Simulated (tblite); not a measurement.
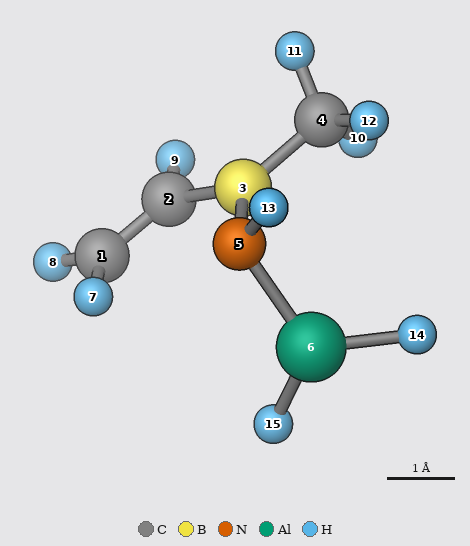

*The structure as given in the input (ball-and-stick view, seen at a tilt; atoms are numbered from 1 in the order of the input). Sticks mark near contacts.*

Bond lengths as drawn: Al–H 1.60 to 1.61 Å, Al–N 1.91 Å, B–C 1.58 Å, B–N 1.52 Å, C–C 1.32 Å, C–H 1.09 to 1.12 Å and H–N 1.04 Å.

# C3H9AlBN: geometry relaxation (part 1 of 3)

System: C3H9AlBN.
Method: GFN2-xTB geometry optimisation, gas phase (tblite 0.8.0).

It belongs to a series of runs on one base structure; here: H on B replaced by vinyl.

**The program's output**
```
step      E/eV     max force
  0    -441.08296    2.033
  1    -441.26332    1.605
  2    -441.42953    1.608
  3    -441.48794    0.859
  4    -441.52953    0.478
  5    -441.54677    0.505
  6    -441.55993    0.330
  7    -441.56836    0.267
  8    -441.57569    0.256
  9    -441.58175    0.255
 10    -441.58829    0.266
 11    -441.59603    0.280
 12    -441.60482    0.392
 13    -441.61497    0.436
 14    -441.62851    0.389
 15    -441.64557    0.375
 16    -441.66175    0.398
 17    -441.67623    0.372
 18    -441.69352    0.391
 19    -441.71495    0.493
 20    -441.74674    0.626
 21    -441.78723    0.664
 22    -441.83380    0.733
 23    -441.88235    0.658
 24    -441.91839    0.412
 25    -441.94106    0.551
 26    -441.96198    0.417
 27    -441.97924    0.397
 28    -441.99266    0.348
 29    -442.00803    0.357
 30    -442.02609    0.360
 31    -442.04756    0.465
 32    -442.06813    0.436
 33    -442.08308    0.277
 34    -442.09363    0.249
 35    -442.10160    0.190
 36    -442.10772    0.294
 37    -442.11286    0.181
 38    -442.11648    0.131
 39    -442.11761    0.092
 40    -442.11858    0.080
 41    -442.11923    0.077
 42    -442.11999    0.064
 43    -442.12083    0.075
 44    -442.12158    0.082
 45    -442.12212    0.069
 46    -442.12253    0.048
 47    -442.12292    0.040
 48    -442.12330    0.043
 49    -442.12360    0.049
 50    -442.12387    0.039
 51    -442.12416    0.035
 52    -442.12447    0.040
 53    -442.12481    0.053
 54    -442.12521    0.065
 55    -442.12573    0.067
 56    -442.12635    0.056
 57    -442.12693    0.051
 58    -442.12732    0.044
 59    -442.12756    0.035
 60    -442.12776    0.027
 61    -442.12796    0.035
 62    -442.12814    0.028
 63    -442.12829    0.024
 64    -442.12842    0.027
 65    -442.12853    0.032
 66    -442.12865    0.030
 67    -442.12876    0.025
 68    -442.12887    0.020
 69    -442.12897    0.022
 70    -442.12907    0.023
 71    -442.12916    0.022
 72    -442.12926    0.021
 73    -442.12935    0.019
 74    -442.12943    0.019
 75    -442.12953    0.025
 76    -442.12965    0.028
 77    -442.12980    0.031
 78    -442.13000    0.035
 79    -442.13022    0.037
 80    -442.13050    0.040
 81    -442.13086    0.051
 82    -442.13126    0.045
 83    -442.13167    0.063
 84    -442.13210    0.069
 85    -442.13267    0.063
 86    -442.13349    0.070
 87    -442.13419    0.091
 88    -442.13526    0.098
 89    -442.13606    0.099
 90    -442.13747    0.090
 91    -442.13900    0.093
 92    -442.14169    0.099
 93    -442.14398    0.133
 94    -442.14183    0.202
 95    -442.14699    0.113
 96    -442.14808    0.085
 97    -442.15000    0.072
 98    -442.15331    0.158
 99    -442.15535    0.143
100    -442.15737    0.103
101    -442.16070    0.199
102    -442.16382    0.173
103    -442.17081    0.216
104    -442.18082    0.249
105    -442.18585    0.248
106    -442.19457    0.253
107    -442.20460    0.398
108    -442.21704    0.286
109    -442.22270    0.215
110    -442.22272    0.304
111    -442.23041    0.140
112    -442.23181    0.081
113    -442.23325    0.069
114    -442.23475    0.143
115    -442.23578    0.093
116    -442.23688    0.078
117    -442.23753    0.043
118    -442.23780    0.049
119    -442.23823    0.043
120    -442.23877    0.061
121    -442.23940    0.059
122    -442.23995    0.044
123    -442.24029    0.036
124    -442.24050    0.033
125    -442.24070    0.037
126    -442.24096    0.037
127    -442.24123    0.036
128    -442.24144    0.031
129    -442.24156    0.022
130    -442.24164    0.020
131    -442.24170    0.017
132    -442.24173    0.019
133    -442.24175    0.018
134    -442.24179    0.016
135    -442.24187    0.021
136    -442.24207    0.038
137    -442.24258    0.070
138    -442.24362    0.164
139    -442.24517    0.204
140    -442.24736    0.407
141    -442.25160    0.161
142    -442.25379    0.182
143    -442.25783    0.217
144    -442.26149    0.252
145    -442.26824    0.153
146    -442.26609    0.563
147    -442.27665    0.164
148    -442.28036    0.094
149    -442.28211    0.318
150    -442.28530    0.121
151    -442.28742    0.132
152    -442.29127    0.165
153    -442.29378    0.115
154    -442.29719    0.134
155    -442.29779    0.183
156    -442.29961    0.218
157    -442.30064    0.132
158    -442.30132    0.095
159    -442.30265    0.084
160    -442.30754    0.120
161    -442.31044    0.142
162    -442.31539    0.154
163    -442.31983    0.250
164    -442.32371    0.146
165    -442.32651    0.196
166    -442.32891    0.121
167    -442.33114    0.112
168    -442.33250    0.110
169    -442.33320    0.077
170    -442.33374    0.050
171    -442.33414    0.039
172    -442.33445    0.036
173    -442.33470    0.052
174    -442.33488    0.039
175    -442.33503    0.032
176    -442.33516    0.027
177    -442.33524    0.019
178    -442.33528    0.018
179    -442.33531    0.010
```

**Trajectory as extended XYZ (Å, eV, eV/Å), 32 of the 180 frames kept, from step=0 to step=179**
```
15
Properties=species:S:1:pos:R:3:forces:R:3 step=0 energy=-441.08296
C    -1.8177    1.3122    0.9110   -0.4740   0.4330   0.2990
C    -1.2973    0.0974    0.9741    0.7710  -0.4930  -0.3530
B    -0.2557   -0.4446   -0.0792    0.2030   1.3070  -0.9630
C     0.3359   -1.8996    0.0840   -0.1710  -0.3880   0.0610
N     0.1985    0.4543   -1.2213    1.2380  -0.8490   1.2410
Al    1.8064    1.3357   -0.6866   -1.4760  -0.9660   1.0100
H    -1.5726    2.0037    0.1049   -0.0610  -0.2710   0.3280
H    -2.5252    1.6459    1.6738    0.2060   0.1230  -0.3580
H    -1.5697   -0.5637    1.8045    0.0080   0.2680  -0.2740
H     0.8384   -1.9843    1.0815   -0.4520  -0.0670  -0.8940
H    -0.4872   -2.6536    0.0410    0.7790   0.3930   0.1390
H     1.0687   -2.1247   -0.7081   -0.2540  -0.1380   0.4730
H     0.4395   -0.1536   -2.0297   -0.1880   0.3620   0.4220
H     3.1414    0.4561   -0.5513   -0.2660   0.4820  -0.3990
H     1.6924    2.5270    0.3851    0.1390  -0.1950  -0.7330
15
Properties=species:S:1:pos:R:3:forces:R:3 step=6 energy=-441.55993
C    -1.8201    1.3132    0.9192    0.0110   0.1490  -0.0060
C    -1.2526    0.1140    0.9572    0.0390  -0.0200   0.0400
B    -0.2408   -0.4285   -0.0947    0.0140   0.0520  -0.1270
C     0.3127   -1.8960    0.0586   -0.0010  -0.2870   0.0500
N     0.2857    0.4065   -1.1483   -0.0370  -0.0440   0.0550
Al    1.7394    1.2568   -0.5307   -0.1460  -0.0550  -0.0210
H    -1.5753    1.9984    0.1251    0.0340   0.1150  -0.0480
H    -2.5269    1.6631    1.6581    0.0040  -0.0260  -0.0410
H    -1.5498   -0.5470    1.7625    0.0320  -0.0760   0.0860
H     0.8030   -1.9802    1.0290   -0.0180   0.0220   0.0490
H    -0.4588   -2.6581    0.0509   -0.0950  -0.1430  -0.0360
H     1.0611   -2.1514   -0.6874   -0.0300  -0.0660  -0.0830
H     0.4351   -0.1313   -2.0037    0.0860   0.0490   0.0780
H     3.0892    0.5251   -0.6098    0.1640   0.0150  -0.0710
H     1.6936    2.5234    0.2980   -0.0560   0.3160   0.0750
15
Properties=species:S:1:pos:R:3:forces:R:3 step=12 energy=-441.60482
C    -1.7915    1.3281    0.9133   -0.0010  -0.1020   0.0150
C    -1.2318    0.1201    0.9643   -0.0670   0.0650  -0.0200
B    -0.2532   -0.4672   -0.0984    0.0400   0.1140  -0.0470
C     0.2815   -1.9506    0.0511   -0.0340  -0.1350   0.0000
N     0.2866    0.3895   -1.1192    0.0920  -0.0230   0.1020
Al    1.7130    1.2864   -0.4894    0.2320   0.1020  -0.0790
H    -1.5578    2.0316    0.1264    0.0830  -0.0920  -0.0100
H    -2.5216    1.6647    1.6358    0.0660   0.0130   0.0350
H    -1.5275   -0.5404    1.7739   -0.0420   0.0550   0.0550
H     0.7797   -1.9964    1.0245   -0.0790  -0.1120  -0.0840
H    -0.4801   -2.7285    0.0440   -0.0070   0.0350   0.0570
H     1.0279   -2.2055   -0.6999   -0.0420  -0.0400  -0.0050
H     0.4874   -0.1165   -1.9804    0.0840  -0.0380  -0.0050
H     3.1195    0.5693   -0.6489   -0.2950   0.2490   0.0670
H     1.6635    2.6233    0.2866   -0.0310  -0.0920  -0.0800
15
Properties=species:S:1:pos:R:3:forces:R:3 step=17 energy=-441.67623
C    -1.7406    1.3300    0.9022    0.0130   0.0540  -0.0050
C    -1.2078    0.1135    0.9698   -0.0150  -0.0800   0.0350
B    -0.2633   -0.5263   -0.1036    0.0990  -0.0970   0.1750
C     0.1925   -2.0573    0.0221    0.0590   0.1020  -0.0080
N     0.3748    0.3515   -1.0356    0.0150  -0.1030  -0.0480
Al    1.7082    1.4224   -0.4847   -0.3540   0.0590  -0.0050
H    -1.4793    2.0351    0.1271    0.0200  -0.1080  -0.1420
H    -2.4715    1.6809    1.6149    0.0820   0.0700   0.1110
H    -1.5104   -0.4883    1.8213   -0.0470  -0.1470  -0.0700
H     0.7029   -2.1045    0.9845    0.0640  -0.0210   0.0790
H    -0.5439   -2.8555    0.0568   -0.2820   0.2320  -0.0690
H     0.9294   -2.3415   -0.7250   -0.0060   0.0310  -0.1150
H     0.6384   -0.1006   -1.9123    0.0390  -0.1280   0.0760
H     3.0762    0.7740   -0.6827    0.3250   0.0710   0.0010
H     1.5897    2.7744    0.2291   -0.0110   0.0640  -0.0170
15
Properties=species:S:1:pos:R:3:forces:R:3 step=23 energy=-441.88235
C    -1.6096    1.3101    0.8934    0.1650   0.0160   0.0130
C    -1.1742    0.0589    0.9976    0.0890  -0.1460   0.0590
B    -0.1982   -0.6512   -0.0161   -0.0080   0.3530  -0.3510
C     0.0392   -2.2172   -0.0213    0.0900  -0.0740   0.1730
N     0.5839    0.1971   -0.8543   -0.0010   0.3810  -0.0720
Al    1.5572    1.6913   -0.4958    0.5570  -0.3490   0.0350
H    -1.3054    1.9033    0.0386   -0.0430   0.1640   0.0420
H    -2.2498    1.7816    1.6347    0.1140  -0.0880  -0.2730
H    -1.5331   -0.4973    1.8529    0.0190  -0.2000   0.1060
H     0.5808   -2.4004    0.9105   -0.0060  -0.1590  -0.0260
H    -0.8564   -2.8336    0.0263   -0.0060   0.0840  -0.0650
H     0.6778   -2.5871   -0.8278   -0.2000   0.1140   0.0700
H     0.9943   -0.2268   -1.6947   -0.0510  -0.1930   0.3750
H     3.0926    1.3667   -0.7274   -0.3490   0.0680  -0.0470
H     1.3966    3.1123    0.0674   -0.3710   0.0280  -0.0390
15
Properties=species:S:1:pos:R:3:forces:R:3 step=29 energy=-442.00803
C    -1.5136    1.2925    0.8859   -0.0610  -0.0450   0.0310
C    -1.1423    0.0204    1.0145    0.0520   0.1570  -0.0580
B    -0.1619   -0.6539   -0.0121    0.0140  -0.1070   0.2720
C    -0.0201   -2.2492   -0.0231    0.0080   0.0230  -0.0390
N     0.6729    0.2048   -0.7860   -0.1420  -0.2780   0.1730
Al    1.5604    1.7578   -0.4787    0.0880   0.0050  -0.1060
H    -1.2271    1.8753    0.0125    0.1230  -0.0560   0.1310
H    -2.1423    1.8075    1.5969   -0.0610  -0.0320   0.0010
H    -1.5232   -0.5488    1.8659    0.1450   0.1510  -0.1900
H     0.5210   -2.5618    0.8800   -0.1480   0.1220  -0.1930
H    -0.9837   -2.7631    0.0068    0.0970   0.1190   0.0110
H     0.5354   -2.6511   -0.8714   -0.0290   0.0800   0.0250
H     1.1364   -0.3314   -1.5178    0.1910   0.0610  -0.0520
H     3.0770    1.6138   -0.7650   -0.0300  -0.0580  -0.0060
H     1.2068    3.1949   -0.0246   -0.2480  -0.1420   0.0010
15
Properties=species:S:1:pos:R:3:forces:R:3 step=35 energy=-442.10160
C    -1.4359    1.2941    0.8831    0.1390  -0.0930   0.0430
C    -1.0754    0.0247    1.0254    0.0280  -0.0060   0.1130
B    -0.0808   -0.6926    0.0610   -0.0360   0.0210  -0.0910
C    -0.1091   -2.2780   -0.0596   -0.0200   0.0510   0.0270
N     0.8375    0.1302   -0.6343    0.1130  -0.0030  -0.0580
Al    1.5241    1.8073   -0.5084   -0.1620   0.0740   0.0650
H    -1.0560    1.8388    0.0250   -0.0840   0.1590   0.0340
H    -2.0732    1.8242    1.5744   -0.0630  -0.0120  -0.0910
H    -1.4705   -0.5487    1.8533   -0.1110   0.0280   0.1430
H     0.4036   -2.7092    0.7983    0.0690  -0.0040   0.0510
H    -1.1295   -2.6538   -0.0070    0.0270  -0.0390  -0.1190
H     0.3716   -2.6841   -0.9484   -0.0680   0.0530   0.0000
H     1.3928   -0.4020   -1.3033    0.1130  -0.0410  -0.0430
H     3.0363    1.8861   -0.8148   -0.0030  -0.0360  -0.0120
H     0.8601    3.1710   -0.1609    0.0590  -0.1520  -0.0610
15
Properties=species:S:1:pos:R:3:forces:R:3 step=40 energy=-442.11858
C    -1.4190    1.2967    0.8918   -0.0300   0.0330   0.0010
C    -1.0572    0.0291    1.0428    0.0100   0.0170   0.0060
B    -0.0757   -0.6916    0.0612    0.0460  -0.0170   0.0180
C    -0.1160   -2.2742   -0.0617   -0.0230  -0.0230  -0.0220
N     0.8635    0.1128   -0.6286    0.0130   0.0220  -0.0300
Al    1.5100    1.8010   -0.5023   -0.0020  -0.0430  -0.0340
H    -1.0529    1.8682    0.0442   -0.0120   0.0010   0.0070
H    -2.0930    1.8159    1.5556   -0.0270  -0.0130   0.0280
H    -1.4753   -0.5331    1.8715   -0.0050   0.0260   0.0190
H     0.4049   -2.7054    0.7943   -0.0180  -0.0110  -0.0300
H    -1.1344   -2.6583   -0.0274    0.0310   0.0010  -0.0010
H     0.3574   -2.6706   -0.9573    0.0260   0.0210  -0.0130
H     1.4372   -0.4059   -1.2961   -0.0120  -0.0630   0.0470
H     3.0209    1.8838   -0.8240   -0.0180   0.0020   0.0140
H     0.8252    3.1394   -0.1801    0.0200   0.0480  -0.0090
15
Properties=species:S:1:pos:R:3:forces:R:3 step=46 energy=-442.12253
C    -1.4205    1.3000    0.8961   -0.0150   0.0180  -0.0020
C    -1.0480    0.0356    1.0516   -0.0170   0.0060  -0.0090
B    -0.0649   -0.6908    0.0719   -0.0430   0.0020   0.0210
C    -0.1165   -2.2721   -0.0689   -0.0130  -0.0190   0.0110
N     0.8739    0.1042   -0.6298   -0.0070  -0.0260   0.0340
Al    1.5012    1.7997   -0.5162    0.0320   0.0200   0.0080
H    -1.0563    1.8763    0.0509   -0.0110   0.0000   0.0080
H    -2.1041    1.8086    1.5597   -0.0030  -0.0040  -0.0010
H    -1.4757   -0.5185    1.8816    0.0380  -0.0140   0.0000
H     0.3967   -2.7216    0.7806    0.0290  -0.0150   0.0080
H    -1.1351   -2.6535   -0.0384   -0.0090   0.0140  -0.0290
H     0.3574   -2.6582   -0.9690    0.0130   0.0200  -0.0110
H     1.4523   -0.4424   -1.2699    0.0000   0.0110   0.0000
H     3.0135    1.8941   -0.8200   -0.0040  -0.0080  -0.0050
H     0.8216    3.1466   -0.1966    0.0090  -0.0060  -0.0330
```

Time and hardware: the GFN2-xTB geometry optimisation behind this (15 atoms in its input) took 1.8 s on one thread of Arm Neoverse N1, with a peak memory of 0.18 GiB. The host was shared with other jobs, which can slow a run.
